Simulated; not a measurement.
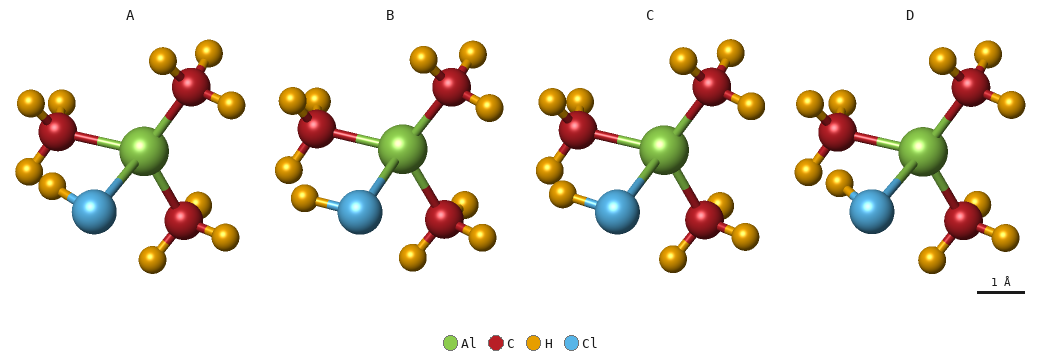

4 geometries from one relaxation of C3H10AlCl (started from a transition state, displaced along its imaginary mode), in shuffled order. The picture is a ball-and-stick view, seen at a tilt.

These are results of RKS PBE0-D4/def2-TZVP, not measurements. Settings: force threshold 0.005 eV/Å; at most 200 steps.

> Put them in the order of the run, from the start to the converged end.

D, A, C, B. They are steps 0, 1, 3, 14, at +2.85 kcal/mol, +0.90 kcal/mol, +0.52 kcal/mol relative to the last. The energy falls by 2.85 kcal/mol in 12 accepted moves (14 points after the start). The largest force component goes from 1.4 to 0.0015 eV/Å. The line search rejected the trial steps at points 4, 6 of the run, counted from 0. The atom that moves furthest after the best rigid fit is an H atom (0.64 Å). By element the largest moves are H 0.64 Å, Cl 0.18 Å, C 0.12 Å, Al 0.11 Å. Among the contacts that change: Cl–H 1.248 → 1.284 Å, Al–Cl 2.711 → 2.739 Å, C–H 1.112 → 1.097 Å, Al–C 1.962 → 1.973 Å. Bond angles that change, for instance: Al–Cl–H 58.3° → 88.1°, Al–C–H 104.4° → 110.1°, C–Al–Cl 85.5° → 90.4°.

Cost: the PBE0-D4/def2-TZVP run behind this (15 atoms in its input) needed 43 s of wall time on 8 threads of Arm Neoverse V1. Command: `dft run in.yaml --threads 8 --pin off --events-out ev --progress --plain --max-ram 19148MiB`. The host was shared, so the time is rough. The program was a development build.
